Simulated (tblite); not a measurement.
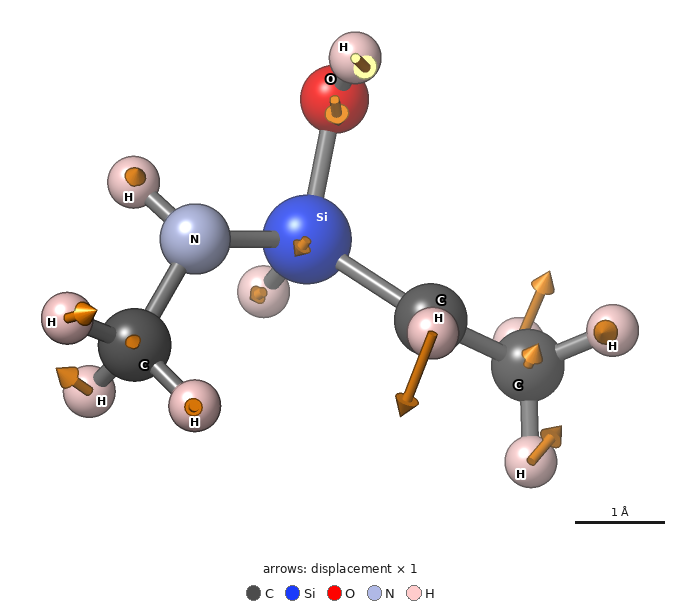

A relaxation of C3H10NOSi (multiplicity 2). The starting structure is drawn; orange arrows show the displacements, at their true length. The two geometries are superimposed by the best rigid fit.

Style: ball-and-stick. Shown at a tilt.

All numbers below come from GFN2-xTB geometry optimisation, gas phase (tblite). 

Question: Atoms of which element are displaced furthest, and by how much?

Answer: Hydrogen: up to 1.14 Å, against 0.52 Å for oxygen.

Question: Describe the change and its energy.

Answer: The largest move after the best rigid fit is that of an H atom, 1.14 Å. Largest moves by element: H 1.14 Å, O 0.52 Å, C 0.38 Å, Si 0.28 Å, N 0.04 Å. Among the contacts that change: C–Si 1.810 → 1.854 Å, N–Si 1.692 → 1.727 Å, H–O 0.975 → 0.953 Å, C–N 1.462 → 1.442 Å. Among the angles between lasting bonds that change: O–Si–H 111.2° → 98.8°, Si–N–H 106.2° → 115.4°, N–Si–H 108.5° → 116.3°. Among other motions, groups turn about C–Si by about 45°. After 149 geometry steps the energy has fallen by 0.340 eV. Cost: 0.73 s on 1 thread of Arm Neoverse V2, with other jobs on the host.
